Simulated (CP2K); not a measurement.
# How bonds meet in 55SiO₂–35ZnO–10Al₂O₃ (mol %) glass

A 55SiO₂–35ZnO–10Al₂O₃ (mol %) glass at 3.16 g/cm³. 114 atoms were held at 4000 K as a melt, then quenched to 300 K at 60 K/ps, with the pair potential of Pedone and co-workers (2006). After that cell and atoms were relaxed with PBE in CP2K, which took the density from 3.24 to 3.16 g/cm³.

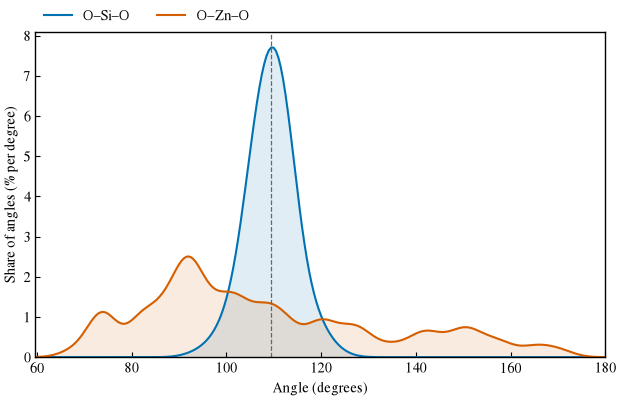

The O–Si–O angles average 109.4° with a standard deviation of 4.6°; every Si atom has four neighbours, and a regular tetrahedron has 109.5° (dashed). The O–Zn–O angles average 108.1° with a standard deviation of 25.4°; 10 of the 14 Zn atoms have four neighbours, 3 five and 1 three, counted to 2.8 Å. The curves are smoothed by 3°.

Values given without a source come from calculations.

The run (CP2K, relaxation, PBE, Al4Zn7Si11O35, 114 atoms, k-mesh 1×1×1, basis DZVP-MOLOPT-SR-GTH) took 51 min on 4 MPI ranks of Arm Neoverse V1, shared host.
